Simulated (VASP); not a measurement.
**Geometry relaxation of Be₄TeSe₃ (part 1 of 5)**

Be₄TeSe₃ (P4/mmm, 8 atoms in the cell), computed with Kohn-Sham DFT of a periodic cell, PBE, VASP PAW PBE potentials, recommended, no spin polarisation (VASP 6.6.1).

The structure was built on a prototype by a generator; it need not be a known phase. The run did not end well.

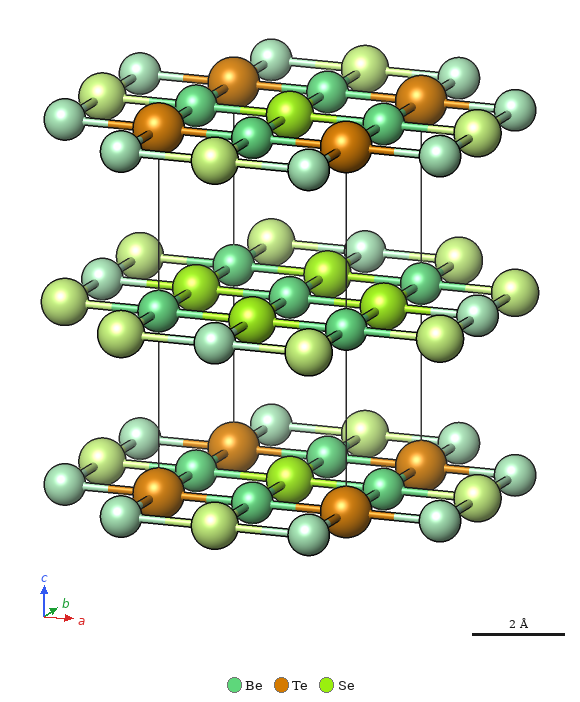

Figure 1. The structure as given in the input (ball-and-stick view of the cell of the calculation, seen slightly off an axis; neighbours outside the cell are drawn fainter). Near neighbours in the crystal (not all of them lie inside the picture): Be has 2 Se at 2.21 Å and 2 Te at 2.21 Å; Be has 4 Se at 2.21 Å; Te has 4 Be at 2.21 Å; Se has 4 Be at 2.21 Å.

### INCAR
```
ALGO = Fast
EDIFF = 1E-4
EDIFFG = -0.08
ENCUT = 520
GGA = PE
IBRION = 2
ISIF = 3
ISMEAR = 0
LASPH = T
LCHARG = F
LREAL = F
LWAVE = F
NELM = 60
NSW = 24
PREC = Normal
SIGMA = 0.15
```

### KPOINTS
```
k-points
0
Gamma
  3 3 2
```

### POSCAR
```
Be4TeSe3
1.0
    4.4218075000      0.0000000000      0.0000000000
    0.0000000000      4.4218075000      0.0000000000
    0.0000000000      0.0000000000      8.2395355200
Be Te Se
4 1 3
Direct
    0.0000000000      0.5000000000      0.0000000000
    0.5000000000      0.0000000000      0.0000000000
    0.0000000000      0.0000000000      0.5000000000
    0.5000000000      0.5000000000      0.5000000000
    0.0000000000      0.0000000000      0.0000000000
    0.0000000000      0.5000000000      0.5000000000
    0.5000000000      0.0000000000      0.5000000000
    0.5000000000      0.5000000000      0.0000000000
```

Command:
```bash
cat potpaw_PBE.64/Be/POTCAR potpaw_PBE.64/Te/POTCAR potpaw_PBE.64/Se/POTCAR > POTCAR
mpirun -np 1 vasp_std > vasp.out
```

### OSZICAR
```
N       E                     dE             d eps       ncg     rms          rms(c)
DAV:   1     0.150778180747E+03    0.15078E+03   -0.12205E+04   252   0.124E+03
DAV:   2    -0.122230378896E+02   -0.16300E+03   -0.15303E+03   348   0.205E+02
DAV:   3    -0.264514653972E+02   -0.14228E+02   -0.13918E+02   331   0.657E+01
DAV:   4    -0.267596969580E+02   -0.30823E+00   -0.30625E+00   302   0.101E+01
DAV:   5    -0.267687985755E+02   -0.91016E-02   -0.90923E-02   316   0.171E+00    0.107E+01
RMM:   6    -0.261090989692E+02    0.65970E+00   -0.66662E-01   252   0.343E+00    0.652E+00
RMM:   7    -0.259711046691E+02    0.13799E+00   -0.13244E+00   261   0.471E+00    0.116E+00
RMM:   8    -0.259642355780E+02    0.68691E-02   -0.10774E-01   256   0.180E+00    0.116E+00
RMM:   9    -0.259512045457E+02    0.13031E-01   -0.83926E-02   254   0.129E+00    0.338E-01
RMM:  10    -0.259484174023E+02    0.27871E-02   -0.90775E-03   254   0.549E-01    0.244E-01
RMM:  11    -0.259455744748E+02    0.28429E-02   -0.24219E-03   252   0.271E-01    0.723E-02
RMM:  12    -0.259456219034E+02   -0.47429E-04   -0.73279E-04   220   0.133E-01
   1 F= -.25945622E+02 E0= -.25921941E+02  d E =-.259456E+02
       N       E                     dE             d eps       ncg     rms          rms(c)
DAV:   1    -0.351614218215E+02   -0.92158E+01   -0.19460E+02   257   0.609E+01    0.143E+01
RMM:   2    -0.279131363395E+02    0.72483E+01   -0.14514E+01   252   0.211E+01    0.737E+00
RMM:   3    -0.270664647373E+02    0.84667E+00   -0.18841E+01   256   0.161E+01    0.250E+00
RMM:   4    -0.268404849157E+02    0.22598E+00   -0.16134E+00   257   0.714E+00    0.160E+00
RMM:   5    -0.267596529783E+02    0.80832E-01   -0.28047E-01   254   0.291E+00    0.934E-01
RMM:   6    -0.267444735307E+02    0.15179E-01   -0.84834E-02   258   0.132E+00    0.398E-01
RMM:   7    -0.267425582748E+02    0.19153E-02   -0.12144E-02   265   0.666E-01    0.165E-01
RMM:   8    -0.267428051355E+02   -0.24686E-03   -0.45705E-03   263   0.338E-01    0.832E-02
RMM:   9    -0.267429292160E+02   -0.12408E-03   -0.63769E-04   228   0.154E-01    0.332E-02
RMM:  10    -0.267429109605E+02    0.18256E-04   -0.27358E-04   171   0.825E-02
   2 F= -.26742911E+02 E0= -.26724099E+02  d E =-.797289E+00
       N       E                     dE             d eps       ncg     rms          rms(c)
DAV:   1    -0.293248500287E+02   -0.25819E+01   -0.43749E+01   282   0.323E+01    0.861E+00
RMM:   2    -0.278306888474E+02    0.14942E+01   -0.26963E+00   252   0.927E+00    0.316E+00
RMM:   3    -0.276280075752E+02    0.20268E+00   -0.20131E+00   252   0.590E+00    0.108E+00
RMM:   4    -0.276348130880E+02   -0.68055E-02   -0.21988E-01   262   0.275E+00    0.131E+00
RMM:   5    -0.276276969736E+02    0.71161E-02   -0.25089E-02   255   0.103E+00    0.100E+00
RMM:   6    -0.276232622998E+02    0.44347E-02   -0.97854E-03   252   0.574E-01    0.241E-01
RMM:   7    -0.276229920051E+02    0.27029E-03   -0.36928E-03   261   0.328E-01    0.824E-02
RMM:   8    -0.276229740405E+02    0.17965E-04   -0.71704E-04   209   0.149E-01
   3 F= -.27622974E+02 E0= -.27601311E+02  d E =-.167735E+01
       N       E                     dE             d eps       ncg     rms          rms(c)
DAV:   1    -0.276241164126E+02   -0.11244E-02   -0.22360E-02   297   0.720E-01    0.168E-01
RMM:   2    -0.276233715153E+02    0.74490E-03   -0.14351E-03   252   0.216E-01    0.651E-02
RMM:   3    -0.276232806020E+02    0.90913E-04   -0.10928E-03   244   0.137E-01    0.243E-02
RMM:   4    -0.276232806736E+02   -0.71602E-07   -0.87608E-05   134   0.614E-02
   4 F= -.27623281E+02 E0= -.27601536E+02  d E =-.167766E+01
       N       E                     dE             d eps       ncg     rms          rms(c)
DAV:   1    -0.276629708418E+02   -0.39690E-01   -0.71048E-01   252   0.372E+00    0.546E-01
RMM:   2    -0.276464262506E+02    0.16545E-01   -0.19098E-02   252   0.670E-01    0.278E-01
RMM:   3    -0.276411369745E+02    0.52893E-02   -0.14872E-02   252   0.521E-01    0.114E-01
RMM:   4    -0.276405064873E+02    0.63049E-03   -0.34054E-03   254   0.276E-01    0.127E-01
RMM:   5    -0.276404779878E+02    0.28499E-04   -0.26483E-04   156   0.961E-02
   5 F= -.27640478E+02 E0= -.27619294E+02  d E =-.171973E-01
       N       E                     dE             d eps       ncg     rms          rms(c)
DAV:   1    -0.279029846344E+02   -0.26248E+00   -0.65374E+00   252   0.114E+01    0.165E+00
RMM:   2    -0.277539825436E+02    0.14900E+00   -0.17304E-01   252   0.202E+00    0.845E-01
RMM:   3    -0.277001759736E+02    0.53807E-01   -0.18603E-01   252   0.186E+00    0.315E-01
RMM:   4    -0.276999999410E+02    0.17603E-03   -0.21116E-02   258   0.783E-01    0.394E-01
RMM:   5    -0.277001648452E+02   -0.16490E-03   -0.30008E-03   260   0.283E-01    0.434E-01
RMM:   6    -0.277014537224E+02   -0.12889E-02   -0.56273E-03   259   0.331E-01    0.561E-01
RMM:   7    -0.277091151074E+02   -0.76614E-02   -0.13274E-02   302   0.432E-01    0.104E+00
RMM:   8    -0.277121837484E+02   -0.30686E-02   -0.17690E-03   261   0.176E-01    0.120E+00
RMM:   9    -0.277123784201E+02   -0.19467E-03   -0.19094E-04   146   0.721E-02    0.122E+00
RMM:  10    -0.277184387431E+02   -0.60603E-02   -0.28893E-03   302   0.190E-01    0.149E+00
RMM:  11    -0.277143703853E+02    0.40684E-02   -0.82241E-04   213   0.105E-01    0.131E+00
RMM:  12    -0.276992371070E+02    0.15133E-01   -0.84646E-02   439   0.100E+00    0.305E-01
RMM:  13    -0.277053588185E+02   -0.61217E-02   -0.18595E-02   402   0.468E-01    0.103E+00
RMM:  14    -0.277130130088E+02   -0.76542E-02   -0.67940E-03   339   0.288E-01    0.151E+00
RMM:  15    -0.277172697448E+02   -0.42567E-02   -0.15570E-03   273   0.141E-01    0.178E+00
RMM:  16    -0.277121037828E+02    0.51660E-02   -0.17869E-03   265   0.158E-01    0.166E+00
RMM:  17    -0.277018137891E+02    0.10290E-01   -0.20503E-02   401   0.504E-01    0.105E+00
RMM:  18    -0.277015727835E+02    0.24101E-03   -0.82921E-05   152   0.447E-02    0.999E-01
RMM:  19    -0.277008736545E+02    0.69913E-03   -0.30170E-04   168   0.659E-02    0.837E-01
RMM:  20    -0.276989554104E+02    0.19182E-02   -0.10082E-02   366   0.343E-01    0.136E-01
RMM:  21    -0.276989237575E+02    0.31653E-04   -0.59643E-04   221   0.992E-02
   6 F= -.27698924E+02 E0= -.27680128E+02  d E =-.756431E-01
       N       E                     dE             d eps       ncg     rms          rms(c)
DAV:   1    -0.286808310170E+02   -0.98188E+00   -0.28120E+01   252   0.242E+01    0.361E+00
RMM:   2    -0.280742003552E+02    0.60663E+00   -0.77281E-01   252   0.428E+00    0.179E+00
RMM:   3    -0.278553261202E+02    0.21887E+00   -0.87986E-01   252   0.410E+00    0.721E-01
RMM:   4    -0.278573175073E+02   -0.19914E-02   -0.75011E-02   257   0.162E+00    0.740E-01
RMM:   5    -0.278541688101E+02    0.31487E-02   -0.93584E-03   252   0.601E-01    0.458E-01
RMM:   6    -0.278533081879E+02    0.86062E-03   -0.40455E-03   254   0.342E-01    0.129E-01
RMM:   7    -0.278533596964E+02   -0.51509E-04   -0.11924E-03   256   0.185E-01    0.349E-02
RMM:   8    -0.278533830979E+02   -0.23401E-04   -0.21268E-04   155   0.876E-02
   7 F= -.27853383E+02 E0= -.27838067E+02  d E =-.230102E+00
       N       E                     dE             d eps       ncg     rms          rms(c)
DAV:   1    -0.316479497622E+02   -0.37946E+01   -0.12873E+02   257   0.546E+01    0.859E+00
RMM:   2    -0.292486922668E+02    0.23993E+01   -0.39955E+00   253   0.101E+01    0.394E+00
RMM:   3    -0.283671206007E+02    0.88157E+00   -0.34393E+00   252   0.845E+00    0.183E+00
RMM:   4    -0.283552770713E+02    0.11844E-01   -0.29261E-01   254   0.343E+00    0.904E-01
RMM:   5    -0.283552682350E+02    0.88364E-05   -0.62965E-02   259   0.140E+00    0.523E-01
RMM:   6    -0.283562974325E+02   -0.10292E-02   -0.13296E-02   265   0.642E-01    0.203E-01
RMM:   7    -0.283563744370E+02   -0.77004E-04   -0.23526E-03   252   0.298E-01    0.137E-01
RMM:   8    -0.283563959965E+02   -0.21560E-04   -0.13036E-03   253   0.185E-01    0.131E-01
RMM:   9    -0.283564064839E+02   -0.10487E-04   -0.21020E-04   158   0.848E-02
   8 F= -.28356406E+02 E0= -.28344899E+02  d E =-.733126E+00
       N       E                     dE             d eps       ncg     rms          rms(c)
DAV:   1    -0.390940178175E+02   -0.10738E+02   -0.68943E+02   267   0.150E+02    0.355E+01
RMM:   2    -0.313771327931E+02    0.77169E+01   -0.32587E+01   254   0.356E+01    0.967E+00
RMM:   3    -0.286946022500E+02    0.26825E+01   -0.11236E+01   259   0.170E+01    0.705E+00
RMM:   4    -0.283402839303E+02    0.35432E+00   -0.18403E+00   264   0.828E+00    0.431E+00
RMM:   5    -0.283086115539E+02    0.31672E-01   -0.31034E-01   259   0.380E+00    0.786E-01
RMM:   6    -0.283114745584E+02   -0.28630E-02   -0.95019E-02   267   0.186E+00    0.765E-01
RMM:   7    -0.283125740401E+02   -0.10995E-02   -0.13656E-02   268   0.786E-01    0.187E-01
RMM:   8    -0.283126794042E+02   -0.10536E-03   -0.28517E-03   255   0.333E-01    0.140E-01
RMM:   9    -0.283127339271E+02   -0.54523E-04   -0.65458E-04   223   0.160E-01
   9 F= -.28312734E+02 E0= -.28301911E+02  d E =-.689453E+00
       N       E                     dE             d eps       ncg     rms          rms(c)
DAV:   1    -0.413158768541E+02   -0.13003E+02   -0.40933E+02   252   0.930E+01    0.136E+01
RMM:   2    -0.329097765116E+02    0.84061E+01   -0.19097E+01   252   0.247E+01    0.894E+00
RMM:   3    -0.287344909052E+02    0.41753E+01   -0.10546E+01   252   0.151E+01    0.324E+00
RMM:   4    -0.287231803293E+02    0.11311E-01   -0.20090E+00   262   0.670E+00    0.159E+00
RMM:   5    -0.286781764852E+02    0.45004E-01   -0.20675E-01   254   0.273E+00    0.394E-01
RMM:   6    -0.286766171275E+02    0.15594E-02   -0.30570E-02   255   0.107E+00    0.392E-01
RMM:   7    -0.286770589868E+02   -0.44186E-03   -0.57225E-03   267   0.463E-01    0.218E-01
RMM:   8    -0.286768671284E+02    0.19186E-03   -0.33818E-03   252   0.275E-01    0.609E-02
RMM:   9    -0.286767940881E+02    0.73040E-04   -0.40724E-04   192   0.143E-01
  10 F= -.28676794E+02 E0= -.28664765E+02  d E =-.105351E+01
       N       E                     dE             d eps       ncg     rms          rms(c)
DAV:   1    -0.316468756592E+02   -0.29700E+01   -0.99697E+01   252   0.512E+01    0.891E+00
RMM:   2    -0.297633984065E+02    0.18835E+01   -0.36117E+00   252   0.111E+01    0.367E+00
RMM:   3    -0.292315421977E+02    0.53186E+00   -0.21051E+00   254   0.698E+00    0.151E+00
RMM:   4    -0.292255630360E+02    0.59792E-02   -0.22982E-01   263   0.302E+00    0.131E+00
RMM:   5    -0.292222359512E+02    0.33271E-02   -0.26723E-02   254   0.115E+00    0.462E-01
RMM:   6    -0.292222567019E+02   -0.20751E-04   -0.84672E-03   266   0.522E-01    0.361E-01
RMM:   7    -0.292221939931E+02    0.62709E-04   -0.10280E-03   252   0.233E-01    0.471E-02
RMM:   8    -0.292222079666E+02   -0.13973E-04   -0.22306E-04   166   0.103E-01
  11 F= -.29222208E+02 E0= -.29214474E+02  d E =-.159893E+01
       N       E                     dE             d eps       ncg     rms          rms(c)
DAV:   1    -0.293758535225E+02   -0.15366E+00   -0.65495E+00   292   0.131E+01    0.215E+00
RMM:   2    -0.292542977507E+02    0.12156E+00   -0.30725E-01   252   0.303E+00    0.104E+00
RMM:   3    -0.292142702723E+02    0.40027E-01   -0.18241E-01   254   0.208E+00    0.308E-01
RMM:   4    -0.292153043789E+02   -0.10341E-02   -0.19984E-02   261   0.859E-01    0.333E-01
RMM:   5    -0.292151106787E+02    0.19370E-03   -0.26856E-03   266   0.311E-01    0.293E-01
RMM:   6    -0.292148056894E+02    0.30499E-03   -0.13606E-03   250   0.175E-01    0.528E-02
RMM:   7    -0.292147351928E+02    0.70497E-04   -0.30716E-04   169   0.103E-01
  12 F= -.29214735E+02 E0= -.29205118E+02  d E =-.159145E+01
       N       E                     dE             d eps       ncg     rms          rms(c)
DAV:   1    -0.292889625366E+02   -0.74157E-01   -0.21238E+00   267   0.728E+00    0.115E+00
RMM:   2    -0.292466097375E+02    0.42353E-01   -0.74371E-02   252   0.174E+00    0.620E-01
RMM:   3    -0.292318419273E+02    0.14768E-01   -0.72331E-02   253   0.124E+00    0.188E-01
RMM:   4    -0.292320781925E+02   -0.23627E-03   -0.71960E-03   260   0.515E-01    0.207E-01
RMM:   5    -0.292320416318E+02    0.36561E-04   -0.10090E-03   237   0.182E-01    0.218E-01
RMM:   6    -0.292318481170E+02    0.19351E-03   -0.25187E-03   260   0.210E-01    0.106E-01
RMM:   7    -0.292318825571E+02   -0.34440E-04   -0.16050E-03   257   0.179E-01    0.232E-01
RMM:   8    -0.292315293544E+02    0.35320E-03   -0.64782E-04   245   0.137E-01    0.456E-02
RMM:   9    -0.292316163190E+02   -0.86965E-04   -0.76822E-04   233   0.108E-01
  13 F= -.29231616E+02 E0= -.29223435E+02  d E =-.160834E+01
       N       E                     dE             d eps       ncg     rms          rms(c)
DAV:   1    -0.292358397710E+02   -0.43104E-02   -0.25451E-02   292   0.811E-01    0.115E-01
RMM:   2    -0.292353986294E+02    0.44114E-03   -0.80719E-04   246   0.177E-01    0.618E-02
RMM:   3    -0.292352297203E+02    0.16891E-03   -0.61423E-04   239   0.121E-01    0.169E-02
RMM:   4    -0.292352318286E+02   -0.21083E-05   -0.51877E-05   135   0.486E-02
  14 F= -.29235232E+02 E0= -.29226951E+02  d E =-.361551E-02
       N       E                     dE             d eps       ncg     rms          rms(c)
DAV:   1    -0.292495467069E+02   -0.14317E-01   -0.24847E-01   262   0.252E+00    0.355E-01
RMM:   2    -0.292455324914E+02    0.40142E-02   -0.76514E-03   252   0.548E-01    0.186E-01
RMM:   3    -0.292440320886E+02    0.15004E-02   -0.55632E-03   253   0.361E-01    0.511E-02
RMM:   4    -0.292440698821E+02   -0.37794E-04   -0.61383E-04   209   0.147E-01
  15 F= -.29244070E+02 E0= -.29235323E+02  d E =-.124536E-01
       N       E                     dE             d eps       ncg     rms          rms(c)
DAV:   1    -0.292740739842E+02   -0.30042E-01   -0.10017E+00   282   0.508E+00    0.736E-01
RMM:   2    -0.292570027745E+02    0.17071E-01   -0.32183E-02   252   0.112E+00    0.375E-01
RMM:   3    -0.292509762832E+02    0.60265E-02   -0.21049E-02   253   0.717E-01    0.102E-01
RMM:   4    -0.292511277677E+02   -0.15148E-03   -0.24221E-03   259   0.291E-01    0.111E-01
RMM:   5    -0.292511033480E+02    0.24420E-04   -0.27035E-04   163   0.977E-02
  16 F= -.29251103E+02 E0= -.29241016E+02  d E =-.194870E-01
       N       E                     dE             d eps       ncg     rms          rms(c)
DAV:   1    -0.292626081162E+02   -0.11480E-01   -0.70461E-03   320   0.441E-01    0.676E-02
RMM:   2    -0.292624631336E+02    0.14498E-03   -0.31888E-04   165   0.106E-01    0.344E-02
RMM:   3    -0.292624100914E+02    0.53042E-04   -0.16425E-04   140   0.642E-02
  17 F= -.29262410E+02 E0= -.29252208E+02  d E =-.113067E-01
       N       E                     dE             d eps       ncg     rms          rms(c)
DAV:   1    -0.292969879840E+02   -0.34525E-01   -0.68536E-02   280   0.134E+00    0.254E-01
RMM:   2    -0.292953594575E+02    0.16285E-02   -0.30422E-03   252   0.352E-01    0.117E-01
RMM:   3    -0.292949332317E+02    0.42623E-03   -0.24937E-03   253   0.222E-01    0.329E-02
RMM:   4    -0.292949359719E+02   -0.27402E-05   -0.23060E-04   151   0.964E-02
  18 F= -.29294936E+02 E0= -.29284379E+02  d E =-.438326E-01
       N       E                     dE             d eps       ncg     rms          rms(c)
DAV:   1    -0.293614725593E+02   -0.66539E-01   -0.27181E-01   272   0.265E+00    0.496E-01
RMM:   2    -0.293551370365E+02    0.63355E-02   -0.13666E-02   252   0.719E-01    0.232E-01
RMM:   3    -0.293533739211E+02    0.17631E-02   -0.10145E-02   252   0.454E-01    0.653E-02
RMM:   4    -0.293534052733E+02   -0.31352E-04   -0.10851E-03   240   0.197E-01    0.738E-02
RMM:   5    -0.293533783947E+02    0.26879E-04   -0.89400E-05   148   0.684E-02
  19 F= -.29353378E+02 E0= -.29342134E+02  d E =-.102275E+00
       N       E                     dE             d eps       ncg     rms          rms(c)
DAV:   1    -0.294797332949E+02   -0.12633E+00   -0.10909E+00   262   0.526E+00    0.100E+00
RMM:   2    -0.294534026901E+02    0.26331E-01   -0.47464E-02   252   0.139E+00    0.471E-01
RMM:   3    -0.294464977813E+02    0.69049E-02   -0.40606E-02   252   0.894E-01    0.131E-01
RMM:   4    -0.294465499958E+02   -0.52214E-04   -0.40954E-03   259   0.390E-01    0.139E-01
RMM:   5    -0.294464196050E+02    0.13039E-03   -0.38320E-04   172   0.144E-01    0.979E-02
RMM:   6    -0.294463762623E+02    0.43343E-04   -0.10243E-04   149   0.626E-02
  20 F= -.29446376E+02 E0= -.29434037E+02  d E =-.195273E+00
       N       E                     dE             d eps       ncg     rms          rms(c)
DAV:   1    -0.296724053244E+02   -0.22599E+00   -0.42821E+00   262   0.103E+01    0.186E+00
RMM:   2    -0.295809757645E+02    0.91430E-01   -0.19013E-01   252   0.270E+00    0.900E-01
RMM:   3    -0.295545261924E+02    0.26450E-01   -0.15356E-01   253   0.174E+00    0.266E-01
RMM:   4    -0.295538911956E+02    0.63500E-03   -0.12910E-02   259   0.745E-01    0.240E-01
RMM:   5    -0.295534573132E+02    0.43388E-03   -0.21246E-03   254   0.304E-01    0.114E-01
RMM:   6    -0.295534085199E+02    0.48793E-04   -0.87681E-04   235   0.155E-01
  21 F= -.29553409E+02 E0= -.29541217E+02  d E =-.302305E+00
       N       E                     dE             d eps       ncg     rms          rms(c)
DAV:   1    -0.299613181270E+02   -0.40786E+00   -0.16682E+01   257   0.198E+01    0.338E+00
RMM:   2    -0.296246938823E+02    0.33662E+00   -0.67493E-01   252   0.509E+00    0.167E+00
RMM:   3    -0.295329135010E+02    0.91780E-01   -0.61463E-01   253   0.339E+00    0.534E-01
RMM:   4    -0.295299434647E+02    0.29700E-02   -0.53849E-02   260   0.148E+00    0.514E-01
RMM:   5    -0.295269318218E+02    0.30116E-02   -0.88554E-03   254   0.587E-01    0.254E-01
RMM:   6    -0.295265417558E+02    0.39007E-03   -0.29200E-03   256   0.278E-01    0.176E-01
RMM:   7    -0.295265163063E+02    0.25449E-04   -0.42795E-04   177   0.129E-01
  22 F= -.29526516E+02 E0= -.29514775E+02  d E =-.275413E+00
       N       E                     dE             d eps       ncg     rms          rms(c)
DAV:   1    -0.297241340430E+02   -0.19759E+00   -0.57949E+00   272   0.121E+01    0.222E+00
RMM:   2    -0.296066462402E+02    0.11749E+00   -0.25149E-01   252   0.303E+00    0.952E-01
RMM:   3    -0.295776510815E+02    0.28995E-01   -0.16273E-01   253   0.182E+00    0.320E-01
RMM:   4    -0.295768166761E+02    0.83441E-03   -0.14201E-02   262   0.792E-01    0.274E-01
RMM:   5    -0.295764296439E+02    0.38703E-03   -0.20671E-03   255   0.306E-01    0.129E-01
RMM:   6    -0.295764196704E+02    0.99735E-05   -0.83102E-04   230   0.151E-01
  23 F= -.29576420E+02 E0= -.29564981E+02  d E =-.325316E+00
       N       E                     dE             d eps       ncg     rms          rms(c)
DAV:   1    -0.295767892285E+02   -0.35958E-03   -0.12799E-02   302   0.559E-01    0.836E-02
RMM:   2    -0.295765593087E+02    0.22992E-03   -0.51004E-04   205   0.137E-01    0.429E-02
RMM:   3    -0.295764919101E+02    0.67399E-04   -0.33671E-04   164   0.841E-02
  24 F= -.29576492E+02 E0= -.29565031E+02  d E =-.325389E+00
```

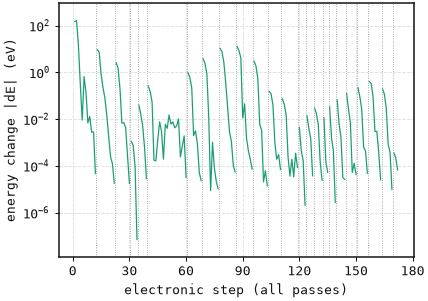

Figure 2. Convergence of the self-consistent field: energy change |dE| against the electronic step. Each stretch between dotted lines is the SCF of one geometry step of a relaxation. The 24 ionic steps take 3 to 21 electronic steps each. The density is held fixed in the first few steps, and dE rises again when its update begins.

Cost: the PBE cell relaxation behind this (8 atoms in its input) lasted 2.9 min of wall time on one MPI rank of Intel Xeon Platinum 8559C (Emerald Rapids). The host was shared with other jobs.
